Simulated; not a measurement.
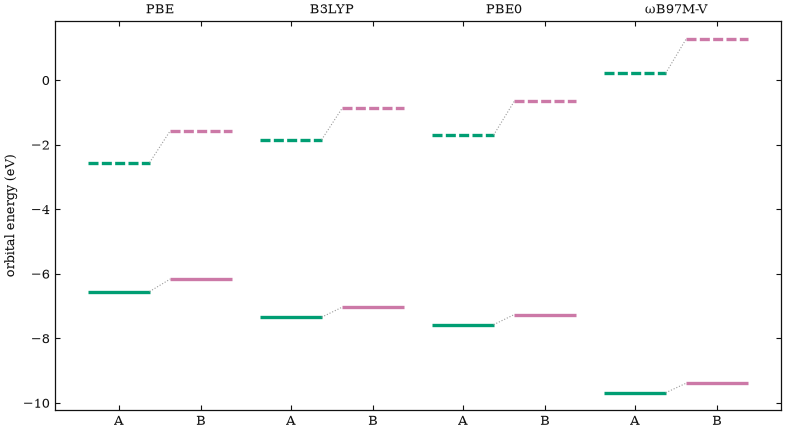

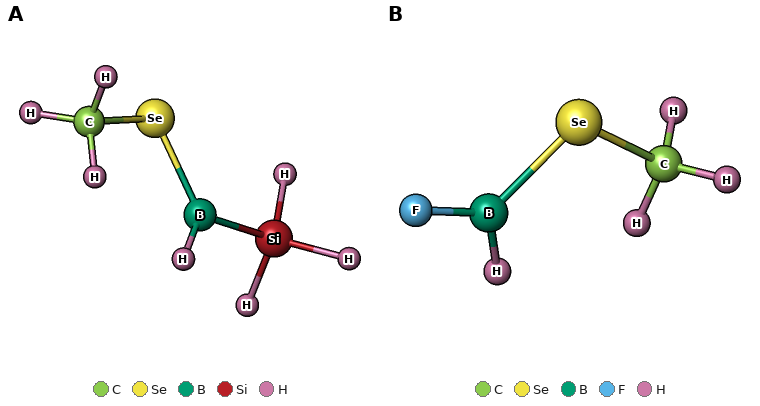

One change: A, CH₇BSeSi (SMILES C[Se]B[SiH3]), becomes B, CH₄BFSe (SMILES C[Se]BF). SiH₃ on B is replaced by F. HOMO (solid) and LUMO (dashed) computed in def2-TZVPP at PBE0-D4/def2-TZVP geometries, both minima by their frequencies, gas phase. Empty levels above zero depend strongly on the basis.

What does the change do to HOMO and LUMO?

PBE: the HOMO rises by 0.39 eV, the LUMO rises by 0.99 eV, and the separation goes from 3.99 to 4.59 eV. B3LYP: the HOMO rises by 0.31 eV, the LUMO rises by 0.98 eV, and the separation goes from 5.50 to 6.17 eV. PBE0: the HOMO rises by 0.31 eV, the LUMO rises by 1.05 eV, and the separation goes from 5.87 to 6.61 eV. ωB97M-V: the HOMO rises by 0.30 eV, the LUMO rises by 1.07 eV, and the separation goes from 9.90 to 10.67 eV.

Do the functionals agree on the effect?

They agree on the direction for both levels; the HOMO shift lies between 0.30 and 0.39 eV and the LUMO shift between 0.98 and 1.07 eV, while the separations themselves differ by up to 6.1 eV between functionals.

Note: one conformer of each flexible molecule.
